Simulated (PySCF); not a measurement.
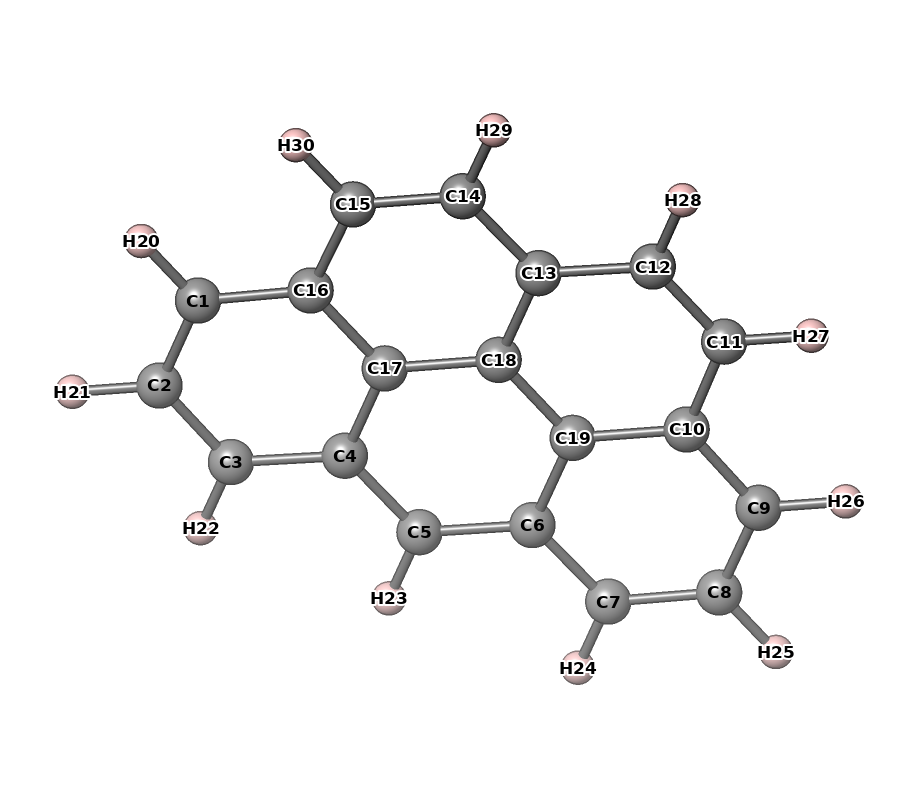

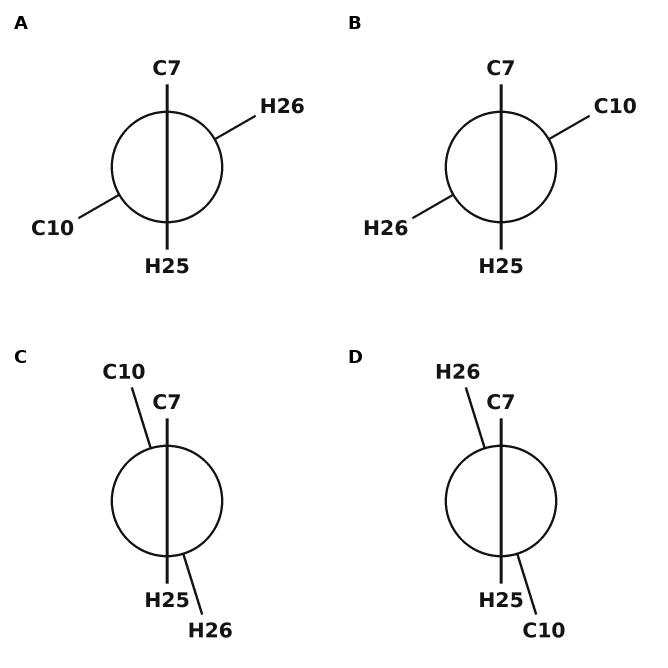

Distant atoms are faded towards the background colour. Bonds that would overlap in a projection are set slightly apart. Charge 0, doublet. The geometry was computed by an optimisation with GFN2-xTB. No frequency run is at hand to confirm it as a minimum.

Q: Which Newman projection shows the view along C8–C9, with C8 in front?

A: C. The torsion angle C7–C8–C9–C10 is 0°, synperiplanar (eclipsed).

Cost: the calculation behind this (30 atoms in its input) took 1.9 min (wall time) on one thread of AMD EPYC 7R13, with a peak memory of 0.64 GiB. The host was shared, so the time is rough.
